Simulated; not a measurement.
Cu (Fm-3m, No. 225): the input geometry of a calculation.

```cif
data_structure
_symmetry_space_group_name_H-M 'Fm-3m'
_symmetry_Int_Tables_number 225
_cell_length_a 3.5773
_cell_length_b 3.5773
_cell_length_c 3.5773
_cell_angle_alpha 90.000
_cell_angle_beta 90.000
_cell_angle_gamma 90.000
_cell_volume 45.78
loop_
_atom_site_label
_atom_site_type_symbol
_atom_site_symmetry_multiplicity
_atom_site_Wyckoff_symbol
_atom_site_fract_x
_atom_site_fract_y
_atom_site_fract_z
_atom_site_occupancy
Cu1 Cu 4 a 0.00000 0.00000 0.00000 1
```

**What will a projected-potential map along [001] show? Computed as the sum of neutral-atom potentials (tabulated electron scattering factors, B = 0.3 Å²) projected along the beam and smoothed by 0.25 Å; brighter is more positive.**

The columns repeat on a square net with a repeat of 1.79 Å (plane group p4mm). All columns are alike (Cu). The shortest distance between visible columns is 1.79 Å in projection. Along the beam the structure repeats every 3.58 Å (by the cell; the image doesn't show it).

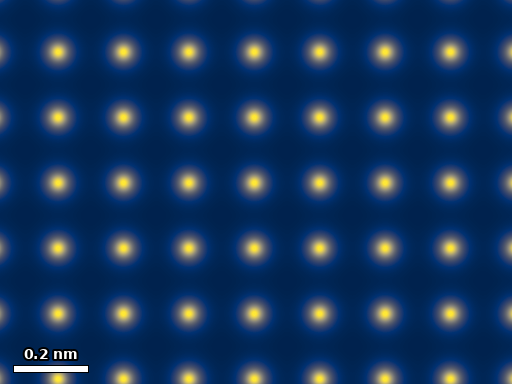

The simulated image.

**What mean inner potential do neutral atoms give for this crystal?**

About 23 V (the sum of the forward scattering factors over the cell volume; bonding usually lowers the true value).

A run of the r2SCAN single point behind this took 15 s of wall time on 2 threads (processor not recorded). The program was a development build.
